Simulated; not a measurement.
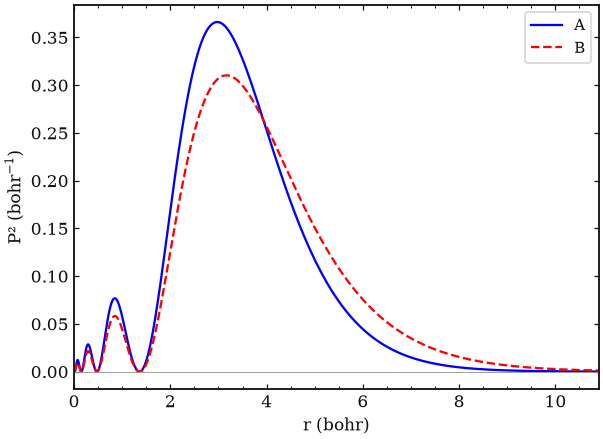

Two charge states of ruthenium were computed: Ru in [Kr] 4d5 5s1 5p2; Ru⁺ in [Kr] 4d5 5s1 5p1. Level of theory: scalar-relativistic Kohn-Sham, PBE, spin-unpolarised, spherical densities, finite nucleus. Computed with the in-house radial solver.

The plot shows P² of the 5p orbital in both runs (large components where relativistic).

**Which curve belongs to which run?**

A is Ru⁺ in [Kr] 4d5 5s1 5p1 (⟨r⟩ = 3.48 bohr, eigenvalue −8.52 eV); B is Ru in [Kr] 4d5 5s1 5p2 (⟨r⟩ = 3.89 bohr, eigenvalue −3.10 eV). Fewer electrons screen less, so the orbital shrinks.

Run times: of two timed runs behind this, the shorter took 0.09 s of wall time and the longer 0.1 s, on one thread (processor not recorded).
